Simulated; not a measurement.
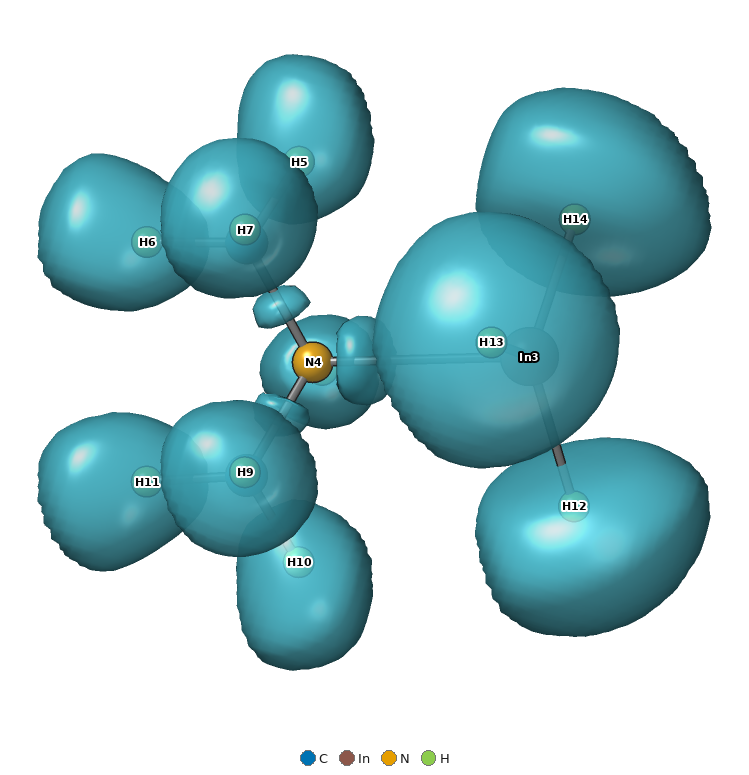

C2H10InN. Isosurface of the ELF at 0.85 (cyan), seen across its widest extent. Core shells and regions of very low density are left out.

Geometry: PBE0-D4/def2-SVP; core potentials replace the inner electrons of In.

The calculation used an electronic-structure code, isolated molecule in a Gaussian basis; Kohn-Sham density functional theory, functional PBE0.

```xyz
14

C    -0.1162    1.2172   -0.9025
C     0.0373    0.5304    1.4286
In    0.3262   -1.9495   -0.5940
N    -0.4487    0.2044    0.0928
H    -0.5416    0.9349   -1.8753
H    -0.4880    2.2193   -0.6213
H     0.9769    1.2708   -1.0139
H    -1.4618    0.0901    0.1258
H     1.1371    0.5541    1.4184
H    -0.2773   -0.2476    2.1377
H    -0.3297    1.5117    1.7804
H    -0.3175   -2.8376    0.7637
H     2.0207   -1.5320   -0.5971
H    -0.5302   -1.9954   -2.1142
```

What do the ELF domains correspond to?

Answer. At this value the surface marks out two regions between bonded C–N atoms (shared pairs), ten regions around hydrogen nuclei and one lobe of the valence shell of N pointing towards In.

Values along some short contacts:
C–N (1.46 Å): the ELF peaks at about 0.95 between the atoms, as expected for localised, covalent bonding. In–N (2.39 Å): the ELF peaks at about 0.95 in the valence shell of N, 0.7 Å from its nucleus, and drops to about 0.10 between the two atoms.

The run behind this (14 atoms in its input) needed 9.3 s of wall time on 2 threads of Arm Neoverse V2. Launch command: `dft run input.yaml --threads 2 --pin off --max-ram 5220MiB --events-out events.jsonl --progress --plain --runs-dir runs`. The host was shared with other jobs. The program was a development build.
